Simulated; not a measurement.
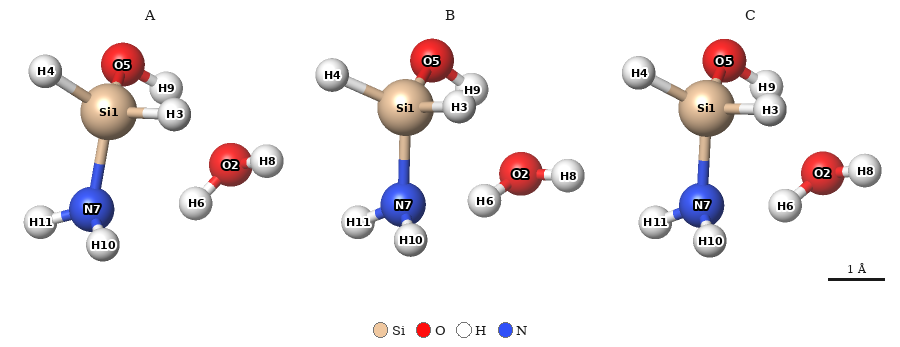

3 geometries from one relaxation of SiNH7O2, in shuffled order. A ball-and-stick model, seen at a tilt.

The run was meant to prepare an end point of a later path (reaction) calculation, from a guessed geometry; whether the relaxed structure still is that end point isn't judged here.

Computed with an electronic-structure code, RKS PBE-D4/6-31G*. (no spin polarisation; force threshold 0.03 eV/Å; at most 50 steps)

Put them in the order of the run, from the start to the converged end.

Answer. A, C, B. They are steps 0, 2, 11, at +11.3 kJ/mol, +4.46 kJ/mol relative to the last. The largest move after the best rigid fit is that of H8, 0.47 Å. Largest moves by element: H 0.47 Å, O 0.29 Å, N 0.22 Å, Si 0.14 Å. Near-neighbour distances that change, for instance: O2–H6 0.979 → 1.004 Å, Si1–N7 1.799 → 1.782 Å, O5–H9 0.996 → 1.004 Å. Among the angles between lasting bonds that change: O5–Si1–N7 112.2° → 108.5°, Si1–O5–H9 107.1° → 109.5°, H4–Si1–O5 104.1° → 106.4°. Over 9 accepted moves (11 points after the start) the energy falls by 11.3 kJ/mol. Largest force component: 0.52 eV/Å at the start, 0.007 eV/Å at the end. The line search rejected the trial steps at points 5, 8 of the run, counted from 0. Cost: 15 s on 2 threads of Intel(R) Xeon(R) Platinum 8488C (Sapphire Rapids) (shared host), peak memory 0.12 GiB.
